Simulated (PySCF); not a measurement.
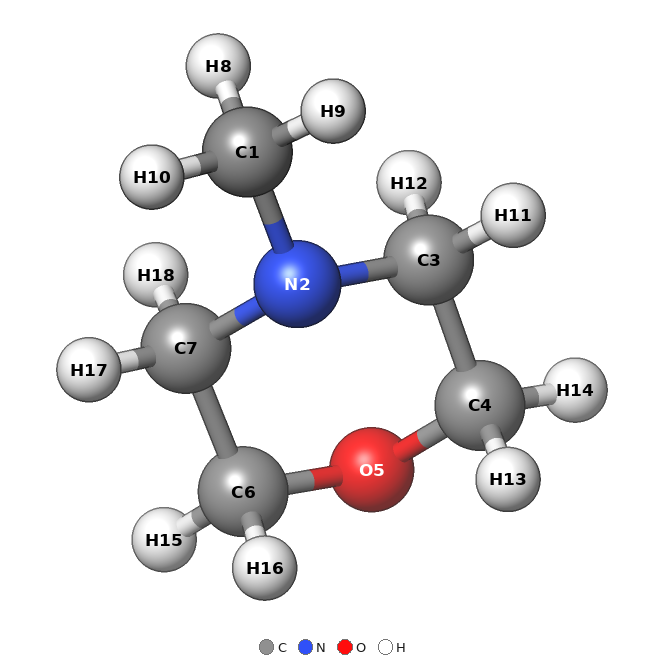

The geometry was computed by an optimisation with GFN2-xTB. No frequency run is at hand to confirm it as a minimum. Electric field gradients from the ground-state density, B3LYP/pcJ-1 (PySCF 2.14.0), non-relativistic apart from any core potentials.

Give the largest field-gradient component, the quadrupole coupling constant and the asymmetry for 14N at N2 (Q = 20.44 mb), 17O at O5 (Q = −25.6 mb), 2H at H8 (Q = 2.86 mb), 2H at H9 (Q = 2.86 mb), 2H at H11 (Q = 2.86 mb), 2H at H12 (Q = 2.86 mb).

```csv
atom,V_zz (a.u.),e²qQ/h (MHz),η
N2,−1.245,−5.98,0.02
O5,−1.956,11.76,0.95
H8,0.276,0.185,0.07
H9,0.298,0.200,0.06
H11,0.290,0.195,0.06
H12,0.266,0.179,0.06
```

The B3LYP/pcJ-1 indirect spin-spin coupling run behind this (18 atoms in its input) took 84 s of wall time on one thread (processor not recorded).
